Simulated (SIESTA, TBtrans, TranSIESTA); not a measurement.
# Transport through Rh(111) with the stacking steps -, part 3 of 3

A study of how the conductance of Rh(111) with the stacking steps - changes with the level of theory. The current runs along the third cell vector; the first and last atoms are layers of the leads.

SIESTA 5.4.2, TranSIESTA 5.4.2 and TBtrans 5.4.2; PBE, numerical atomic orbitals (DZP), PseudoDojo norm-conserving files converted to PSML; other levels are named step by step (the session's first sound run).

So far, transmission at the Fermi level: step 4 (transmission at zero bias, case PBE, DZP) 1.50; step 6 (transmission at zero bias, case basis SZ) 1.73; step 8 (transmission at zero bias, case basis TZP, energy shift 0.002 Ry) 1.48.

**10. T(E) at 0 V, case basis SZP**

This step: PBE, numerical atomic orbitals (SZP), PseudoDojo norm-conserving files converted to PSML; open system by non-equilibrium Green functions (TBtrans 5.4.2).

Contents of TBT.fdf:

```
TS.Voltage 0 eV
%block TBT.k
  18 0 0 0.0
  0 18 0 0.0
  0 0 1 0.0
%endblock TBT.k
%block TBT.Contour.line
  from -1.02 eV to 1.02 eV
  delta 0.04 eV
  method mid-rule
%endblock TBT.Contour.line
TBT.T.Bulk true
TBT.DOS.Gf true
TBT.T.Eig 0
TBT.Elecs.Eta 0.0001 eV
%include DEV.fdf
```

On the command line:

```console
OMP_NUM_THREADS=1 mpirun -n 4 tbtrans TBT.fdf > szp.tbt0.out
```

Output:

```text
[set-up: chosen lines alone; mixer, timer, moment and ruler lines and repeats of a warning are left out throughout]
                           *  WELCOME TO TBtrans  *
reinit: Reading from file TBT.fdf
reinit: System Label: DEV
tbt: Number of transport k-points = 164
tbt: Electronic temperature (reference)             =  300.0000 K
tbt: No applied bias
tbt:           >> Electrodes <<
tbt: >> Left
tbt:   Chemical shift                               =    0.000000 eV
tbt:   Electronic temperature                       =  300.000000 K
[...]
tbt:   Chemical shift                               =    0.000000 eV
tbt:   Electronic temperature                       =  300.000000 K
tbt:   Electrode self-energy imaginary Eta          =  0.1000E-03 eV
ts:              >> TBtrans contour <<
 Left principal cell is perfect!
 Right principal cell is perfect!
Region (8): [A]-device
  [ 4 -- 11 ]
  [ 1 -- 3 ]
  [ 4 -- 6 ]
  [ 12 -- 14 ]
  [ 9 -- 11 ]
Region (4): [TRI] device region
tbt: [memory] sum of electrode and sparse: 3.422 MB
tbt: Estimated file size of DEV.TBT.nc: 5.912 MB
[...]
Currents (ensure entire Fermi function window):
Left -> Right, V [V] / I [A]:  0.00000     V /  0.00000     A
Left -> Right, V [V] / P [W]:  0.00000     V /  0.00000     W
```

The job ended after 21 s (4 MPI ranks of Arm Neoverse V2, shared host; peak memory 0.18 GiB).

One spin. The transmission by energy, zero at the Fermi level:

```csv
energy (eV),transmission
-1.000,1.32
-0.840,1.37
-0.800,1.36
-0.600,1.32
-0.440,1.47
-0.400,1.41
-0.200,1.33
0.000,1.49
0.200,1.62
0.400,1.18
0.600,0.757
0.800,0.480
1.000,0.511
```

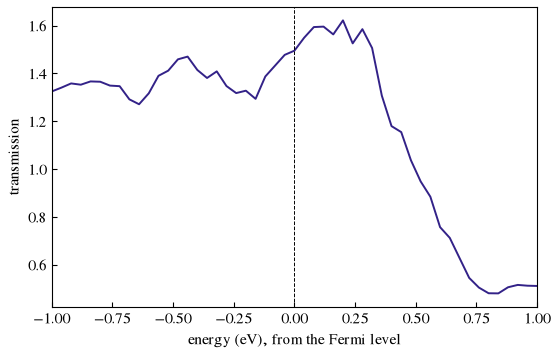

Transmission against energy.

The conductance is 1.50 G0, within 0.5 % of that of the case PBE, DZP. By hand: Mott's formula S = −(π²k²T/3e) d ln T/dE has the factor 7.33 µV/K × eV at 300 K; T(−0.05 eV) = 1.466 and T(+0.05 eV) = 1.560 give a slope of 0.622 per eV and S ≈ -4.56 µV/K, against -4.47 from the full integral. Per area that is a resistance of 5.4e-4 Ω µm², or 0.0955 fΩ m² once the contact resistance of the lead's 1.825 channels (thermal mean) is taken off.

**11. Self-consistent junction, 0 V, case two zetas on s and p semicore shells**

This step: PBE, numerical atomic orbitals (DZP), PseudoDojo norm-conserving files converted to PSML; open system by non-equilibrium Green functions (TranSIESTA 5.4.2).

Changed here: two zetas on s and p semicore shells. A second zeta on the semicore shells lowers the energy and can shift d bands. The electrode was run again at this level first.

Contents of DEV.fdf:

```
SystemLabel DEV
NumberOfAtoms 14
NumberOfSpecies 1
%block ChemicalSpeciesLabel
  1 45 Rh
%endblock ChemicalSpeciesLabel
LatticeConstant 1.0 Ang
%block LatticeVectors
  2.708219 0.000000 0.000000
  1.354109 2.345386 0.000000
  0.000000 0.000000 30.957521
%endblock LatticeVectors
AtomicCoordinatesFormat Ang
%block AtomicCoordinatesAndAtomicSpecies
  0.000000 0.000000 1.105626 1
  1.354109 0.781795 3.316877 1
  2.708219 1.563591 5.528129 1
  0.000000 0.000000 7.739380 1
  1.354109 0.781795 9.950632 1
  2.708219 1.563591 12.161883 1
  1.354109 0.781795 14.373135 1
  2.708219 1.563591 16.584386 1
  0.000000 0.000000 18.795638 1
  1.354109 0.781795 21.006890 1
  2.708219 1.563591 23.218141 1
  0.000000 0.000000 25.429393 1
  1.354109 0.781795 27.640644 1
  2.708219 1.563591 29.851896 1
%endblock AtomicCoordinatesAndAtomicSpecies
XC.Functional GGA
XC.Authors PBE
PAO.BasisSize DZP
PAO.EnergyShift 0.01 Ry
PAO.SplitNorm 0.15
Mesh.Cutoff 300 Ry
ElectronicTemperature 300 K
Spin non-polarized
MaxSCFIterations 200
SCF.MustConverge true
SCF.DM.Tolerance 0.002
SCF.H.Tolerance 0.03 eV
TS.SCF.DM.Tolerance 0.0001
TS.SCF.H.Tolerance 2.205e-04 Ry
SCF.Mixer.Method Pulay
SCF.Mixer.Weight 0.05
SCF.Mixer.History 10
WriteMullikenPop 1
%block PAO.Basis
Rh 4
  n=4 0 2
    0.0 0.0
  n=5 0 2 P 1
    0.0 0.0
  n=4 1 2
    0.0 0.0
  n=4 2 2
    0.0 0.0
%endblock PAO.Basis
%block kgrid.MonkhorstPack
  10 0 0 0.0
  0 10 0 0.0
  0 0 2 0.0
%endblock kgrid.MonkhorstPack
%block TS.Elecs
  Left
  Right
%endblock TS.Elecs
%block TS.Elec.Left
  HS ELEC.TSHS
  DM-init bulk
  chemical-potential Left
  semi-inf-direction -A3
  electrode-position 1
  bulk true
  Eta 0.0001 eV
  Out-of-core true
  tbt.Out-of-core false
%endblock TS.Elec.Left
%block TS.Elec.Right
  HS ELEC.TSHS
  DM-init bulk
  chemical-potential Right
  semi-inf-direction +A3
  electrode-position end -1
  bulk true
  Eta 0.0001 eV
  Out-of-core true
  tbt.Out-of-core false
%endblock TS.Elec.Right
%block TS.ChemPots
  Left
  Right
%endblock TS.ChemPots
%block TS.ChemPot.Left
  mu V/2
  contour.eq
    begin
      C-Left
      T-Left
    end
%endblock TS.ChemPot.Left
%block TS.Contour.C-Left
  part circle
  from -100.0 eV + V/2 to -10 kT + V/2
  points 40
  method g-legendre
%endblock TS.Contour.C-Left
%block TS.Contour.T-Left
  part tail
  from prev to inf
  points 10
  method g-fermi
%endblock TS.Contour.T-Left
%block TS.ChemPot.Right
  mu -V/2
  contour.eq
    begin
      C-Right
      T-Right
    end
%endblock TS.ChemPot.Right
%block TS.Contour.C-Right
  part circle
  from -100.0 eV - V/2 to -10 kT - V/2
  points 40
  method g-legendre
%endblock TS.Contour.C-Right
%block TS.Contour.T-Right
  part tail
  from prev to inf
  points 10
  method g-fermi
%endblock TS.Contour.T-Right
TS.Elecs.Neglect.Principal true
TS.Contours.Eq.Pole 2.5 eV
%block TS.Contours.nEq
  neq
%endblock TS.Contours.nEq
%block TS.Contour.nEq.neq
  part line
  from -|V|/2 - 5 kT to |V|/2 + 5 kT
  delta 0.02 eV
  method mid-rule
%endblock TS.Contour.nEq.neq
Diag.ParallelOverK true
SaveElectrostaticPotential true
DM.UseSaveDM true
SolutionMethod transiesta
TS.Voltage 0 eV
TS.SCF.dQ.Converge false
TS.Contours.nEq.Eta 0.005 eV
```

On the command line:

```console
OMP_NUM_THREADS=1 mpirun -n 4 siesta DEV.fdf > semicore.scf0.out
```

Output:

```text
[...]
initatomlists: Number of atoms, orbitals, and projectors:     14   322   252
siesta: k-grid: Number of k-points = 116
ts: Voltage                                         =    0.0000 Volts
Attempting to read DM, EDM from TSDE file... Failed...
Attempting to read DM from file... Failed...
InitMesh: MESH = 30 x 30 x 324 = 291600
[...]
iscf     Eharris(eV)        E_KS(eV)     FreeEng(eV)     dDmax    Ef(eV) dHmax(eV)
[...]
ts-scf:   67   -52164.215736   -52164.213824   -52164.213824  0.000221 -4.353765  0.003410
[...]
ts-scf:   69   -52164.209210   -52164.210377   -52164.210377  0.000128 -4.353765  0.001501
ts-q:   135.550    50.550     0.450    50.550     0.450  0.707E-03
ts-scf:   70   -52164.208426   -52164.209404   -52164.209404  0.000080 -4.353765  0.001178
[...]
SCF Convergence by DM+H criterion
max |DM_out - DM_in|         :     0.0000795505
max |H_out - H_in|      (eV) :     0.0011779458
     Q(TS) - Q(dev)          :     0.0007073065
SCF cycle converged after 70 iterations
Total charge                  [Q]  :    238.00071
Excess charge                [dQ]  :  7.07306E-04
siesta:         Total =  -44672.189448
siesta:         Fermi =      -4.353765
Job completed
```

The job ended after 8.7 min (4 MPI ranks; peak memory 0.98 GiB).

The open region is not held to a fixed charge; it ends 7.1e-4 electron over neutrality, which is small.

**12. Transmission at zero bias, case two zetas on s and p semicore shells**

This step: PBE, numerical atomic orbitals (DZP), PseudoDojo norm-conserving files converted to PSML; open system by non-equilibrium Green functions (TBtrans 5.4.2).

TBT.fdf is that of step 10.

On the command line:

```console
OMP_NUM_THREADS=1 mpirun -n 4 tbtrans TBT.fdf > semicore.tbt0.out
```

Output:

```text
[set-up: chosen lines alone; mixer, timer, moment and ruler lines and repeats of a warning are left out throughout]
                           *  WELCOME TO TBtrans  *
reinit: Reading from file TBT.fdf
reinit: System Label: DEV
tbt: Number of transport k-points = 164
tbt: Electronic temperature (reference)             =  300.0000 K
tbt: No applied bias
tbt:           >> Electrodes <<
tbt: >> Left
tbt:   Chemical shift                               =    0.000000 eV
tbt:   Electronic temperature                       =  300.000000 K
[...]
tbt:   Electronic temperature                       =  300.000000 K
tbt:   Electrode self-energy imaginary Eta          =  0.1000E-03 eV
ts:              >> TBtrans contour <<
 Left principal cell is perfect!
 Right principal cell is perfect!
Region (8): [A]-device
  [ 4 -- 11 ]
  [ 1 -- 3 ]
  [ 4 -- 6 ]
  [ 12 -- 14 ]
  [ 9 -- 11 ]
Region (4): [TRI] device region
tbt: [memory] sum of electrode and sparse: 6.587 MB
tbt: Estimated file size of DEV.TBT.nc: 10.380 MB
[...]
Currents (ensure entire Fermi function window):
Left -> Right, V [V] / I [A]:  0.00000     V /  0.00000     A
Left -> Right, V [V] / P [W]:  0.00000     V /  0.00000     W
```

It took 80 s on 4 MPI ranks; peak memory 0.23 GiB.

One spin. Transmission against energy, zero at the Fermi level:

```
energy (eV)  transmission
     -1.000          1.31
     -0.840          1.33
     -0.680          1.26
     -0.520          1.41
     -0.440          1.46
     -0.400          1.38
     -0.240          1.33
     -0.080          1.41
      0.000          1.49
      0.080          1.56
      0.200          1.59
      0.240          1.56
      0.400          1.18
      0.520         0.936
      0.680         0.652
      0.840         0.519
      1.000         0.518
```

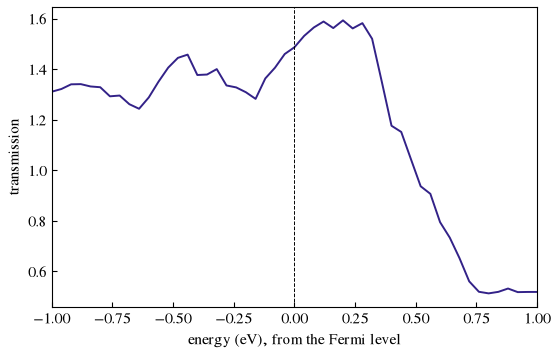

Transmission, plotted against energy.

The conductance is 1.49 G0, 0.95 % under that of the case PBE, DZP. Per area that is a resistance of 5.5e-4 Ω µm², or 0.0947 fΩ m² once the contact resistance of the lead's 1.799 channels (thermal mean) is taken off.

**13. Levels compared**

This step: transmission of one junction over levels of basis, functional and code, with cost (SIESTA post-processed).

The levels are set side by side. They share one geometry, unless a row names other leads, so they differ by the settings that each row names.

Times from shared hosts. Ladder, by row:

| level | program | T at E_F, sum over listed spins | conductance (G0) | r.m.s. of T(E) from the first row | core-minutes, all zero-bias steps |
| --- | --- | --- | --- | --- | --- |
| PBE, DZP | TBtrans | 1.497 | 1.503 | 0 | 14.46 |
| basis SZ | TBtrans | 1.735 | 1.691 | 0.1929 | 2.61 |
| basis TZP, energy shift 0.002 Ry | TBtrans | 1.484 | 1.486 | 0.0184 | 85.66 |
| basis SZP | TBtrans | 1.495 | 1.505 | 0.009391 | 6.01 |
| two zetas on s and p semicore shells | TBtrans | 1.486 | 1.489 | 0.01994 | 41.11 |

1e-10 stands for smaller values and for energies where a level's lead has no channel. Table of transmission by energy, zero at the Fermi level:

| energy (eV) | PBE, DZP | basis SZ | basis TZP, energy shift 0.002 Ry | basis SZP | two zetas on s and p semicore shells |
| --- | --- | --- | --- | --- | --- |
| -1.000 | 1.31 | 1.64 | 1.29 | 1.32 | 1.31 |
| -0.920 | 1.36 | 1.64 | 1.33 | 1.36 | 1.34 |
| -0.800 | 1.36 | 1.61 | 1.34 | 1.36 | 1.33 |
| -0.720 | 1.34 | 1.58 | 1.31 | 1.35 | 1.30 |
| -0.600 | 1.30 | 1.68 | 1.28 | 1.32 | 1.29 |
| -0.520 | 1.41 | 1.71 | 1.40 | 1.41 | 1.41 |
| -0.480 | 1.45 | 1.72 | 1.42 | 1.46 | 1.44 |
| -0.440 | 1.47 | 1.70 | 1.46 | 1.47 | 1.46 |
| -0.400 | 1.42 | 1.64 | 1.40 | 1.41 | 1.38 |
| -0.320 | 1.40 | 1.55 | 1.41 | 1.41 | 1.40 |
| -0.200 | 1.32 | 1.47 | 1.32 | 1.33 | 1.31 |
| -0.120 | 1.38 | 1.57 | 1.32 | 1.39 | 1.36 |
| 0.000 | 1.50 | 1.73 | 1.48 | 1.49 | 1.49 |
| 0.120 | 1.60 | 1.66 | 1.56 | 1.60 | 1.59 |
| 0.200 | 1.62 | 1.62 | 1.60 | 1.62 | 1.59 |
| 0.320 | 1.53 | 1.46 | 1.52 | 1.51 | 1.52 |
| 0.400 | 1.18 | 1.18 | 1.18 | 1.18 | 1.18 |
| 0.480 | 1.02 | 1.03 | 1.02 | 1.04 | 1.04 |
| 0.600 | 0.759 | 0.796 | 0.757 | 0.757 | 0.794 |
| 0.720 | 0.546 | 0.612 | 0.541 | 0.544 | 0.560 |
| 0.800 | 0.486 | 0.572 | 0.498 | 0.480 | 0.513 |
| 0.880 | 0.507 | 0.509 | 0.524 | 0.505 | 0.532 |
| 1.000 | 0.510 | 0.513 | 0.512 | 0.511 | 0.518 |

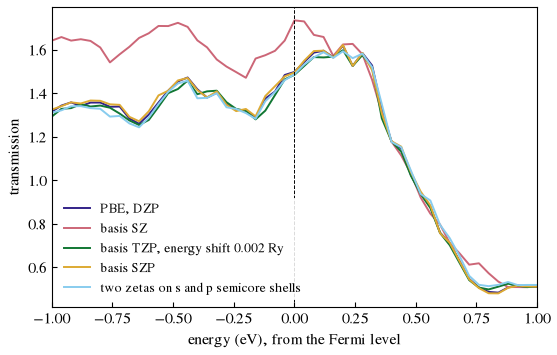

Transmission against energy.

**14. What came out**

| Property | Result |
| --- | --- |
| conductance, PBE, DZP | 1.50 G₀ |
| conductance, basis SZ | 1.69 G₀ |
| conductance, basis TZP, energy shift 0.002 Ry | 1.49 G₀ |
| conductance, basis SZP | 1.50 G₀ |
| conductance, two zetas on s and p semicore shells | 1.49 G₀ |

**Reading.** The conductance is 1.50 G0 by PBE, DZP and spans 1.49 (basis TZP, energy shift 0.002 Ry) to 1.69 G0 (basis SZ) over the 5 levels of the ladder counted here; side tests aren't counted. So the choice moves it by 14 %; the share of each level's own lead channels that is reflected runs from 16 to 18 %. In the case PBE, DZP the junction passes 83 % of what the lead's channels allow. Among rungs that give a conductance the cost spans 2.6 to 86 core-minutes on shared hosts, where costs within about 30 % count as alike and the number of cycles enters too; among the ladder's rungs the cheapest within 10 % of the conductance by PBE, DZP is basis SZP, a match at the Fermi level that need not hold over the whole curve. The geometry stands as built, unrelaxed. The transverse mesh and the energy step were not refined, so the conductance is not shown to be converged. TranSIESTA warns that the electrodes have fewer than the 20 k-points along the current that it recommends. Of the session's 19 records, 7 are not shown: repeated electrode runs and relaxations, cycles of the same form as earlier ones, some side tests of settings, or summaries that rest on unsound runs.

[Logs are printed without paths, hosts, clocks, repeated set-up lines and the standing remarks that a program may print on its own settings, such as how far it seeks lower states.]

[Hosts, paths, dates, database ids (printed as entryN), source tags and the programs' standing remarks are cut or masked in the printed files.]

[The hand estimate by Mott's formula is printed only where it lies within 25 % of the full integral.]
